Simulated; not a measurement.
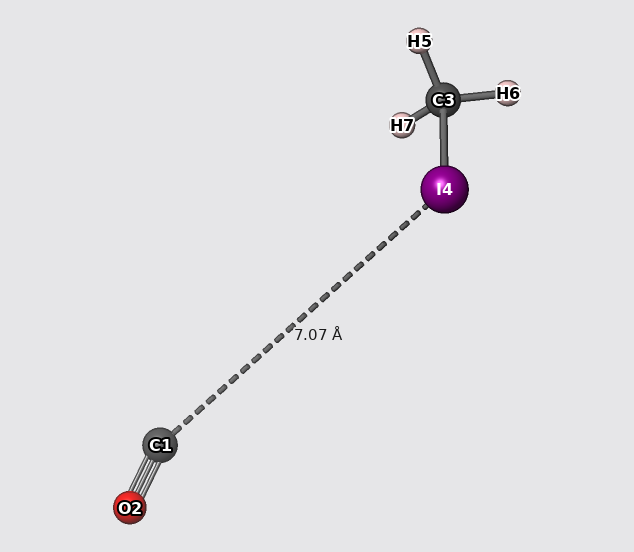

Two molecules or ions; the broken line marks their closest contact (measured against van der Waals radii). Geometry: a pair of rigid molecules at a changed separation. Program: an electronic-structure code.

Which two species are they?

CO and CH3I (`CI.[C-]#[O+]`).

Give the counterpoise-corrected interaction energy (kJ/mol, monomers kept as in the pair) with RHF-CCSD(T) (frozen core)/def2-TZVPPD; r2SCAN-D4/def2-TZVPPD; ωB97M-V/def2-TZVPPD; PBE-D4/def2-TZVPPD; B3LYP-D4/def2-TZVPPD; PBE0-D4/def2-TZVPPD.

| level | interaction energy (kJ/mol) |
| --- | --- |
| RHF-CCSD(T) (frozen core)/def2-TZVPPD | −0.2 |
| r2SCAN-D4/def2-TZVPPD | −0.2 |
| ωB97M-V/def2-TZVPPD | −0.2 |
| PBE-D4/def2-TZVPPD | −0.2 |
| B3LYP-D4/def2-TZVPPD | −0.1 |
| PBE0-D4/def2-TZVPPD | −0.2 |

Run times: 18 timed runs behind this (inputs of 2 to 7 atoms) took 0.65 to 62 s of wall time each (median 1.4 s), on 4 threads of Intel Xeon Platinum 8488C. The hosts were shared, so the times are rough. The program was a development build.
